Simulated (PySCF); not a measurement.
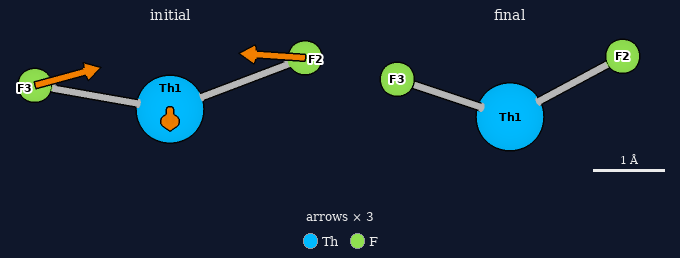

The structure of ThF2 (charge +2) before (left) and after (right) a relaxation, at one scale. The orange arrows give the displacements, 3 times their true length.

A ball-and-stick model, seen from a free direction.

Method: PySCF, RKS PBE0, Th Stuttgart RSC 1997 with ECP60, F def2-SVP; non-relativistic Hamiltonian with scalar-relativistic core potentials; density fitting. (symmetry kept (C2v))

What changed between the two?

The energy falls by 0.655 eV in 8 geometry steps. The largest force component goes from 3.4 to 0.0054 eV/Å. The largest moves after the best rigid fit, 0.33 Å, are those of F2 and F3. Largest moves by element: F 0.33 Å, Th 0.17 Å. Near-neighbour distances that change, for instance: Th1–F2 2.104 → 1.955 Å. Among the angles between lasting bonds that change: F2–Th1–F3 131.8° → 110.0°.

Timing: the PySCF run behind this (3 atoms in its input) took 34 s (wall time) on 2 threads of Arm Neoverse V2. The host was shared, so the time is rough.
